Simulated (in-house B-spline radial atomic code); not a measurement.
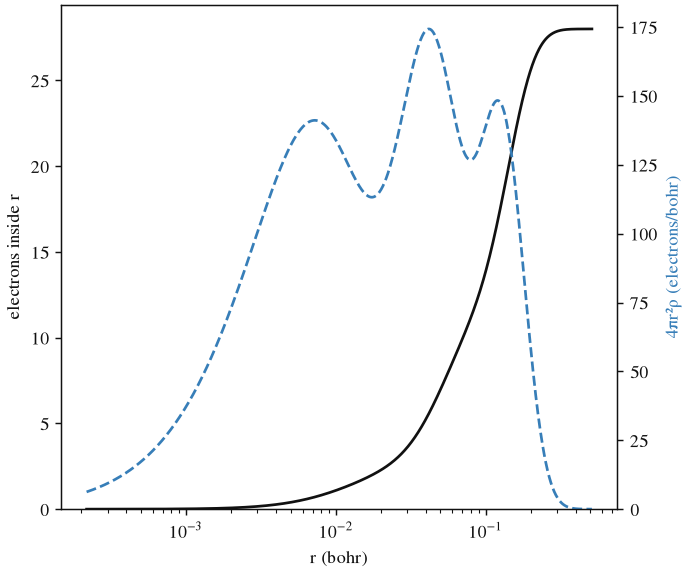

U⁶⁴⁺ (Z = 92, 28 electrons) in the configuration [Ar] 3d10. The calculation used an in-house B-spline radial code at this level: scalar-relativistic (spin-free one-electron X2C) BLYP, spin-polarised, spherical fractional occupations, Fermi nucleus, basis-set limit. Radial functions and radii carry no picture-change correction.

The plot shows the number of electrons inside radius r (solid) and the radial density 4πr²ρ (dashed).

> Read the plot.

The count levels off at 28 electrons. Half of them lie within 0.101 bohr, 90 % within 0.194 bohr and 99 % within 0.277 bohr. The radial density has minima at 0.017 and 0.079 bohr, where the count stands at 2.0 and 11.1; these part the shells that the density resolves.

Time and hardware: the run behind this took 0.18 s on one thread (processor not recorded).
